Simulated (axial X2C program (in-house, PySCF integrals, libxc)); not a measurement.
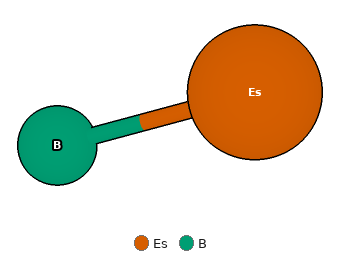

*The molecule at the reference distance of 2.485 Å.*

Relativistic diatomic calculation for EsB⁺

System: EsB⁺, single determinant with Ω = 17/2 (not the lowest found).
Method: PBE0, two-component X2C with atomic mean-field Coulomb and Gaunt terms, Es dyall-v3z, B dyall-v3z (cores contracted) (axial X2C program (in-house, PySCF integrals, libxc)).

**Input**
```
{"zs": [99, 5], "q": 1, "bas": ["dyall-v3z", "dyall-v3z"], "levels": ["PBE0", "HF", "TPSSh", "TPSS"], "cc": false, "r0": 2.5}
```

The line is the task of a batch: nuclear charges, charge, bases, the levels to run, a first guess of the distance and further settings. This report covers PBE0 with spin-orbit coupling. The log is that of the reference distance 2.485 Å.

Hardware: 1 CPU thread, shared host.

The run was one of a batch that the task file lists, launched with:
```bash
python <driver script> task.json out
```

**Log**
```
two-component X2C + atomic mean field  PBE0
basis functions 255  fitting functions 1221  grid points 5084
iter        total energy     max residual
   1     -33932.411337427     8.48e+00
   2     -33932.751875419     9.11e-03
   3     -33932.749760528     1.87e-02
   4     -33932.752975272     1.13e-03
   5     -33932.752989134     6.12e-04
   6     -33932.752990625     4.07e-04
   7     -33932.752991841     3.52e-05
   8     -33932.752991888     3.30e-05
   9     -33932.752991914     7.68e-06
  10     -33932.752991919     1.88e-06
  11     -33932.752991920     7.18e-07
converged
one-electron -46084.52306882  Coulomb 12650.22304702  exact exchange -138.51066042  xc functional -425.58463549  nuclear repulsion 105.40954503  atomic mean-field constant -39.76721925
```

**The points of the curve**

| R (Å) | E (hartree) | dipole (D; origin at the first atom, positive when the second is positive) | highest filled (eV) | lowest empty (eV) |
| --- | --- | --- | --- | --- |
| 2.162 | −33932.735554 | −1.58 | −10.29 | −8.36 |
| 2.261 | −33932.744964 | −1.61 | −10.11 | −8.15 |
| 2.336 | −33932.749354 | −1.61 | −9.99 | −8.01 |
| 2.410 | −33932.751906 | −1.60 | −9.88 | −7.88 |
| 2.485 | −33932.752992 | −1.57 | −9.78 | −7.77 |
| 2.572 | −33932.752820 | −1.50 | −9.68 | −7.66 |
| 2.659 | −33932.751519 | −1.40 | −9.60 | −7.63 |
| 2.771 | −33932.748767 | −1.22 | −9.51 | −7.68 |
| 2.907 | −33932.744583 | −0.94 | −9.43 | −7.76 |

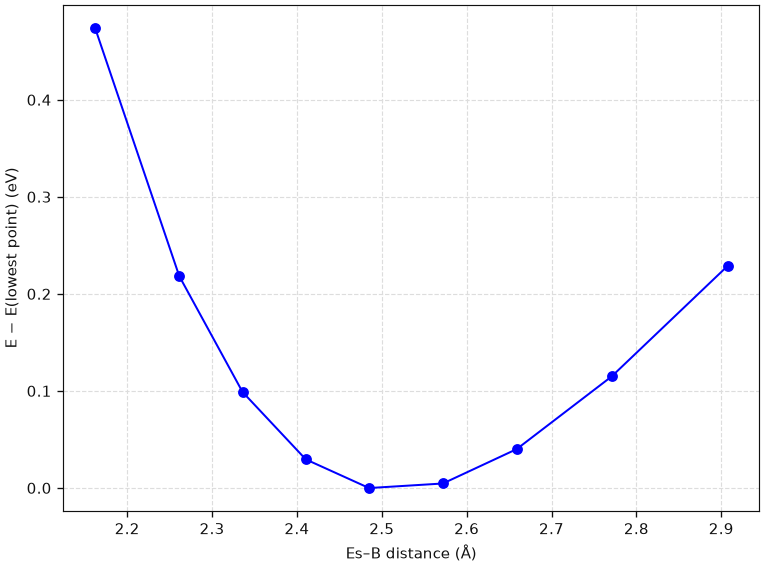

*Energy at 9 bond lengths, for one set of occupations held fixed; the line joins the points.*

A polynomial of degree 6 through 9 points gives rₑ = 2.516 Å, ωₑ = 359.9 cm⁻¹, ωₑxₑ = 3.2 cm⁻¹ and Bₑ = 0.2524 cm⁻¹. The minimum lies 0.83 eV below Es⁺ + B, each computed as one determinant at the same level.

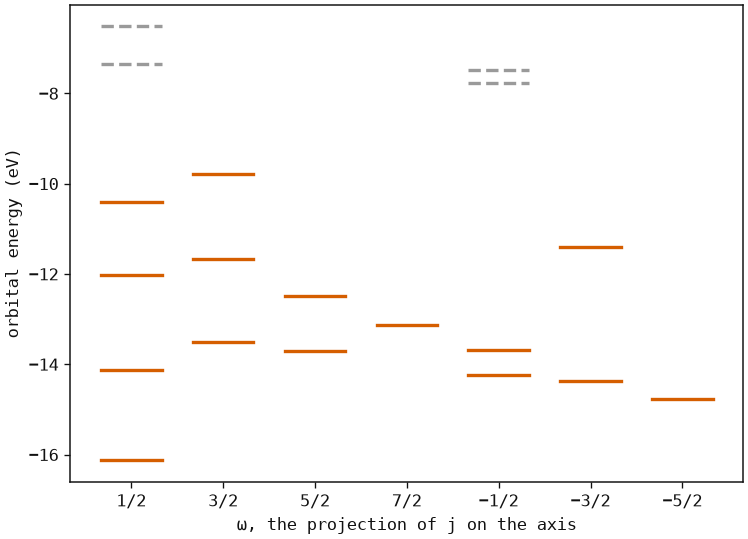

*Orbital energies near the frontier at 2.48 Å, filled (solid) and empty (dashed).*

The highest filled spinor (3/2; 66 % B p, 22 % Es d) lies at −9.78 eV, the lowest empty one (−1/2; 58 % B p, 27 % Es d) at −7.77 eV.

**Key numbers**

```
                 quantity                 value
                  outcome             converged
           bond length rₑ               2.516 Å
                       ωₑ            359.9 cm⁻¹
    energy at the minimum  −33932.75309 hartree
depth below the fragments               0.83 eV
                wall time                  33 s
```
